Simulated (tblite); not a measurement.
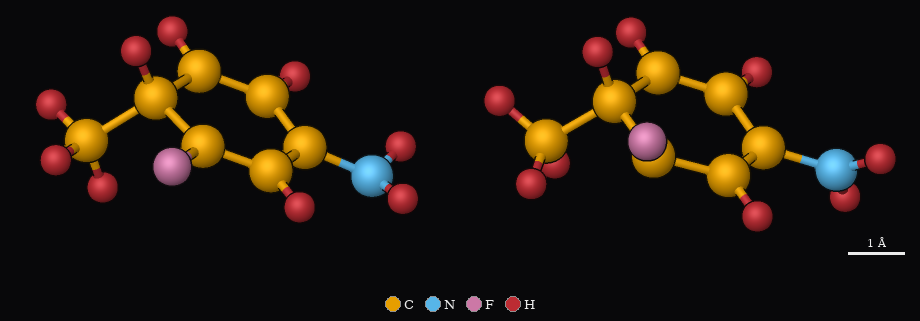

Two geometries of C7H9FN (multiplicity 2), drawn at one scale. One is the start of a relaxation, the other its converged end. The picture is a ball-and-stick view, seen from a free direction.

Level of theory: GFN2-xTB geometry optimisation, gas phase in tblite. 

> Which geometry has the lower energy?

The left one is the relaxed one. The atom that moves furthest after the best rigid fit is an H atom (0.96 Å). By element the largest moves are H 0.96 Å, F 0.55 Å, C 0.25 Å, N 0.22 Å. Among the contacts that change: C–C 1.294 → 1.411 Å, C–C 1.459 → 1.351 Å, C–C 1.466 → 1.412 Å, H–N 1.060 → 1.007 Å. Bond angles that change, for instance: C–C–C 116.6° → 125.6°, H–N–H 121.6° → 114.8°, C–C–F 112.7° → 119.4°. Among other motions, torsion angles change about C–C by about 35°. Over 75 geometry steps the energy falls by 168.3 kJ/mol.

Timing: the GFN2-xTB geometry optimisation behind this (18 atoms in its input) needed 0.52 s of wall time on one thread of Arm Neoverse V1, with a peak memory of 0.18 GiB. The host was shared with other jobs, which can slow a run.
